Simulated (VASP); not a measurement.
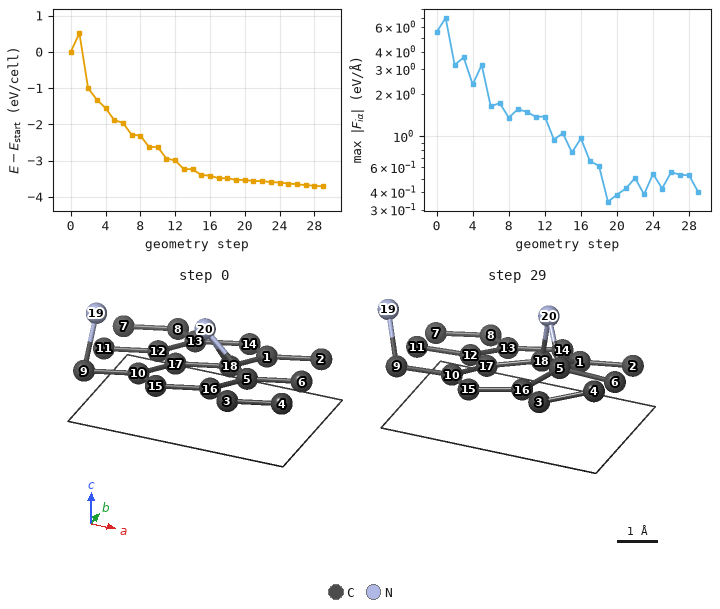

First and last geometry of a relaxation of a slab of composition C9N, with the history of the run. The picture is a ball-and-stick view of the cell of the calculation, outlined in the plane, without the vacuum (origin shifted), seen slightly off an axis.

The run lets the atoms move in a fixed cell.

Computed with VASP, Kohn-Sham DFT of a periodic cell, PBE, VASP PAW PBE potentials, recommended.

Input file:
```
ALGO = Fast
EDIFF = 1E-6
EDIFFG = -0.03
ENCUT = 520
GGA = PE
IBRION = 2
ISIF = 2
ISMEAR = 0
LASPH = T
LCHARG = F
LREAL = Auto
LWAVE = F
NELM = 100
NSW = 80
PREC = Accurate
SIGMA = 0.05
```

Run as
```bash
cat potpaw_PBE.64/C/POTCAR potpaw_PBE.64/N/POTCAR > POTCAR
mpirun -np 1 vasp_std > vasp.out
```

Q: What do the curves and the structures tell?

A: The run was cut off at its time limit before the relaxation converged, so the last structure is only a point on the way. The largest move relative to the layer's centre is that of N20, 0.85 Å at 68° to the normal (+c side). Largest moves by element: N 0.85 Å, C 0.33 Å. The lattice vectors keep their values. Some distances before and after: C17–N20 1.709 → 2.384 Å, C10–N19 1.903 → 2.379 Å, C4–N19 1.903 → 1.448 Å, C5–N20 1.709 → 1.451 Å. New bonds form, among them: C4–N19 (1.90 → 1.45 Å). Among the angles between lasting bonds that change: C17–C18–N20 71.5° → 108.7°, C16–C5–N20 82.0° → 116.1°, C10–C9–N19 80.9° → 107.8°. The energy falls by 3.712 eV per cell of the calculation in 29 geometry steps. The largest force component goes from 5.5 to 0.4 eV/Å. At step 1 the optimiser overshot: the energy rose above the start, and later steps came back. It ran on 1 thread of Intel(R) Xeon(R) Platinum 8488C (Sapphire Rapids) (shared host).

```
step  E − E(0), meV/atom  largest force component, eV/Å
   0                0.00                         5.5133
   1               25.67                         6.9566
   2              -50.14                         3.2199
   3              -65.75                         3.6461
   4              -77.41                         2.3376
   5              -93.97                         3.2183
   6              -97.99                         1.6324
   7             -114.09                         1.7242
   8             -115.43                         1.3562
   9             -131.05                         1.5581
  10             -131.13                         1.4934
  11             -147.25                         1.3741
  12             -149.57                         1.3818
  13             -161.72                         0.9483
  14             -161.78                         1.0506
  15             -169.84                         0.7673
  16             -170.64                         0.9654
  17             -174.26                         0.6655
  18             -174.29                         0.6158
  19             -176.49                         0.3417
  20             -176.67                         0.3843
  21             -178.11                         0.4250
  22             -178.13                         0.5053
  23             -179.58                         0.3855
  24             -180.15                         0.5404
  25             -181.60                         0.4247
  26             -182.49                         0.5544
  27             -183.75                         0.5327
  28             -184.57                         0.5264
  29             -185.59                         0.4013
```

Time and hardware: the PBE relaxation behind this (20 atoms in its input) was stopped at its time limit after 67 min of wall time on one MPI rank of Intel Xeon Platinum 8488C (Sapphire Rapids). The machine was shared with other jobs.
